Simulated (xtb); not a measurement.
## Molecular dynamics of C$_{2}$H$_{3}$Cl$_{2}$Si (part 1 of 2)

System: C$_{2}$H$_{3}$Cl$_{2}$Si, multiplicity 4.
Method: GFN1-xTB (xtb 6.7.1).

The geometry comes from this level: PBE0-D4/def2-TZVP.

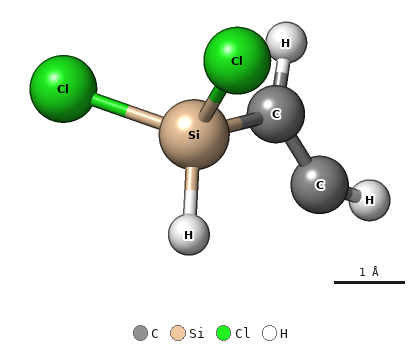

*The structure as given in the input (ball-and-stick view, seen at a tilt).*

## The input (in.coord)
```
$coord angs
    -0.4672000     1.5498000     0.6593000  C
    -0.1936000     0.2791000     0.7379000  C
     0.3016000    -0.6358000    -0.7911000  Si
    -1.0131000    -2.1666000    -1.1309000  Cl
     2.1641000    -1.4435000    -0.5346000  Cl
    -0.7725000     2.3764000     1.2856000  H
    -0.2496000    -0.2621000     1.6890000  H
     0.3225000     0.2456000    -1.9711000  H
$end
```

## File input.inp
```
$md
   temp=298.15
   time=0.1
   step=2
   dump=4
   hmass=2
   shake=0
$end
```

Launched with:
```bash
xtb in.coord --md -c 0 --uhf 3 --input input.inp --gfn 1 > in.out 2> xtb.err
```

## Output
```
* xtb version 6.7.1
   ID    Z sym.   atoms
    1    6 C      1, 2
    2   14 Si     3
    3   17 Cl     4, 5
    4    1 H      6-8

           -------------------------------------------------
          |                Calculation Setup                |
           -------------------------------------------------

          program call               : xtb in.coord --md -c 0 --uhf 3 --input input.inp --gfn 1
          coordinate file            : in.coord
          omp threads                :                     1

           -------------------------------------------------
          |                 G F N 1 - x T B                 |
           -------------------------------------------------

      * Hamiltonian:
        H0-scaling (s, p, d)           1.850000    2.250000    2.000000
        zeta-weighting                 0.000000
      * Dispersion:
        s8                             2.400000
        a1                             0.630000
        a2                             5.000000
        s9                             0.000000
      * Repulsion:
        kExp                           1.500000
        rExp                           1.000000
      * Coulomb:
        alpha                          2.000000
        third order                    atomic
        anisotropic                    false
      * Halogen bond correction:
        rad-scale                      1.300000
        damping                        0.440000

          ...................................................
          :                      SETUP                      :
          :.................................................:
          :  # basis functions                  44          :
          :  # atomic orbitals                  41          :
          :  # shells                           19          :
          :  # electrons                        29          :
          :  # halogen bonds                     0          :
          :  max. iterations                   250          :
          :  Hamiltonian                  GFN1-xTB          :
          :  restarted?                      false          :
          :  GBSA solvation                  false          :
          :  PC potential                    false          :
          :  electronic temp.          300.0000000     K    :
          :  accuracy                    1.0000000          :
          :  -> integral cutoff          0.2500000E+02      :
          :  -> integral neglect         0.1000000E-07      :
          :  -> SCF convergence          0.1000000E-05 Eh   :
          :  -> wf. convergence          0.2000000E-04 e    :
          :  Broyden damping             0.4000000          :
          :  net charge                          0          :
          :  unpaired electrons                  3          :
          ...................................................

 iter      E             dE          RMSdq      gap      omega  full diag
   1    -16.1395844 -0.161396E+02  0.832E+00    2.30       0.0  T
   2    -16.1536134 -0.140290E-01  0.489E+00    2.53       1.0  T
   3    -16.1507863  0.282713E-02  0.751E-01    2.10       1.0  T
   4    -16.1549858 -0.419950E-02  0.276E-01    2.41       1.0  T
   5    -16.1552520 -0.266239E-03  0.146E-01    2.28       1.0  T
   6    -16.1554679 -0.215882E-03  0.404E-02    2.34       1.0  T
   7    -16.1554850 -0.170703E-04  0.105E-02    2.36       3.4  T
   8    -16.1554852 -0.260668E-06  0.167E-03    2.36      21.1  T
   9    -16.1554852 -0.533442E-08  0.916E-04    2.36      38.6  T
  10    -16.1554852 -0.725883E-08  0.130E-04    2.36     271.1  T
  11    -16.1554852 -0.109605E-09  0.936E-05    2.36     377.7  T

   *** convergence criteria satisfied after 11 iterations ***

         #    Occupation            Energy/Eh            Energy/eV
      -------------------------------------------------------------
         1        2.0000           -0.9181914             -24.9853
       ...           ...                  ...                  ...
        10        2.0000           -0.4859703             -13.2239
        11        2.0000           -0.4719439             -12.8422
        12        2.0000           -0.4692972             -12.7702
        13        1.9839           -0.4543704             -12.3640
        14        1.0161           -0.4465586             -12.1515
        15        1.0000           -0.3382499              -9.2042
        16        1.0000           -0.2490571              -6.7772 (HOMO)
        17                         -0.1623063              -4.4166 (LUMO)
        18                         -0.1474895              -4.0134
        19                         -0.1281094              -3.4860
        20                         -0.0926101              -2.5200
        21                         -0.0850870              -2.3153
       ...                                ...                  ...
        41                          1.2988845              35.3444
      -------------------------------------------------------------
                  HL-Gap            0.0867508 Eh            2.3606 eV
             Fermi-level           -0.3280731 Eh           -8.9273 eV

 SCC (total)                   0 d,  0 h,  0 min,  0.009 sec
 SCC setup                      ...        0 min,  0.000 sec (  0.788%)
 Dispersion                     ...        0 min,  0.000 sec (  0.320%)
 classical contributions        ...        0 min,  0.000 sec (  0.066%)
 integral evaluation            ...        0 min,  0.002 sec ( 22.918%)
 iterations                     ...        0 min,  0.003 sec ( 37.404%)
 molecular gradient             ...        0 min,  0.003 sec ( 35.837%)
 printout                       ...        0 min,  0.000 sec (  2.527%)

         :::::::::::::::::::::::::::::::::::::::::::::::::::::
         ::                     SUMMARY                     ::
         :::::::::::::::::::::::::::::::::::::::::::::::::::::
         :: total energy             -16.021879854879 Eh    ::
         :: gradient norm              0.282636264843 Eh/a0 ::
         :: HOMO-LUMO gap              2.360608441965 eV    ::
         ::.................................................::
         :: SCC energy               -16.155485233809 Eh    ::
         :: -> electrostatic           0.002903327275 Eh    ::
         :: repulsion energy           0.137274074183 Eh    ::
         :: dispersion energy         -0.003668695253 Eh    ::
         :: halogen bond corr.         0.000000000000 Eh    ::
         :: add. restraining           0.000000000000 Eh    ::
         :: total charge               0.000000000000 e     ::
         :::::::::::::::::::::::::::::::::::::::::::::::::::::

           -------------------------------------------------
          |                Property Printout                |
           -------------------------------------------------

    * Orbital Energies and Occupations

         #    Occupation            Energy/Eh            Energy/eV
      -------------------------------------------------------------
         1        2.0000           -0.9181914             -24.9853
       ...           ...                  ...                  ...
         4        2.0000           -0.6007582             -16.3475
         5        2.0000           -0.5660261             -15.4024
         6        2.0000           -0.5353025             -14.5663
         7        2.0000           -0.5030894             -13.6898
         8        2.0000           -0.5022701             -13.6675
         9        2.0000           -0.4959402             -13.4952
        10        2.0000           -0.4859703             -13.2239
        11        2.0000           -0.4719439             -12.8422
        12        2.0000           -0.4692972             -12.7702
        13        1.9839           -0.4543704             -12.3640
        14        1.0161           -0.4465586             -12.1515
        15        1.0000           -0.3382499              -9.2042
        16        1.0000           -0.2490571              -6.7772 (HOMO)
        17                         -0.1623063              -4.4166 (LUMO)
        18                         -0.1474895              -4.0134
        19                         -0.1281094              -3.4860
        20                         -0.0926101              -2.5200
        21                         -0.0850870              -2.3153
        22                         -0.0783332              -2.1316
        23                         -0.0567631              -1.5446
        24                         -0.0553655              -1.5066
        25                         -0.0510275              -1.3885
        26                         -0.0488412              -1.3290
        27                         -0.0468441              -1.2747
       ...                                ...                  ...
        41                          1.2988845              35.3444
      -------------------------------------------------------------
                  HL-Gap            0.0867508 Eh            2.3606 eV
             Fermi-level           -0.3280731 Eh           -8.9273 eV

  Mulliken/CM5 charges         n(s)   n(p)   n(d)
     1     -0.13595 -0.18488   1.146  2.990  0.000
     2     -0.02912 -0.04172   1.086  2.943  0.000
     3      0.30084  0.08364   1.133  1.570  0.997
     4     -0.09115 -0.04880   1.893  5.203 -0.005
     5     -0.09110 -0.04875   1.893  5.203 -0.005
     6      0.04082  0.09268   0.959  0.000  0.000
     7      0.05781  0.11481   0.942  0.000  0.000
     8     -0.05216  0.03301   1.052  0.000  0.000

Wiberg/Mayer (AO) data.
largest (>0.10) Wiberg bond orders for each atom

 ---------------------------------------------------------------------------
     #   Z sym  total        # sym  WBO       # sym  WBO       # sym  WBO
 ---------------------------------------------------------------------------
     1   6      2.430 --     2      1.168     6      0.990     3      0.132
     2   6      3.371 --     1      1.168     3      1.136     7      0.885
     3  14      4.878 --     5      1.324     4      1.324     2      1.136
                             8      0.919     1      0.132
     4  17      1.487 --     3      1.324
     5  17      1.487 --     3      1.324
     6   1      1.007 --     1      0.990
     7   1      0.997 --     2      0.885
     8   1      0.987 --     3      0.919
 ---------------------------------------------------------------------------

Topologies differ in total number of bonds
Writing topology from bond orders to xtbtopo.mol

 dipole moment from electron density (au)
     X       Y       Z
  -0.1114   0.1808   0.3738  total (Debye):    1.093

           -------------------------------------------------
          | TOTAL ENERGY              -16.021879854879 Eh   |
          | GRADIENT NORM               0.282636264843 Eh/α |
          | HOMO-LUMO GAP               2.360608441965 eV   |
           -------------------------------------------------
           -------------------------------------------------
          |               Molecular Dynamics                |
           -------------------------------------------------
 trajectories on xtb.trj or xtb.trj.<n>

 MD time /ps        :    0.10
 dt /fs             :    2.00
 SCC accuracy       :    2.00
 temperature /K     :  298.15
 max steps          :    50
 block length (av.) :  2500
 dumpstep(trj) /fs  :    4.00     2
 dumpstep(coords)/fs: 1000.00   500
 H atoms mass (amu) :     2
 # deg. of freedom  :    24
 SHAKE off
 Berendsen THERMOSTAT on
         time (ps)    <Epot>      Ekin   <T>   T     Etot
      0    0.00      0.00000   0.0241    0.    0.   -15.99780
 average properties
 Epot               :  -15.712705193314333
 Epot (accurate SCC):  -16.032129233066534
 Ekin               :   2.5962941593102126E-002
 Etot               :  -15.686742251721231
 T                  :   683.20468775723305
 normal exit of md()

------------------------------------------------------------------------
------------------------------------------------------------------------
 total:
 *  cpu-time:     0 d,  0 h,  0 min,  0.382 sec
 * ratio c/w:     1.000 speedup
 SCF:
 *  cpu-time:     0 d,  0 h,  0 min,  0.009 sec
 * ratio c/w:     1.000 speedup
 MD:
 *  cpu-time:     0 d,  0 h,  0 min,  0.367 sec
 * ratio c/w:     1.000 speedup
```

## Standard error
```
normal termination of xtb
```
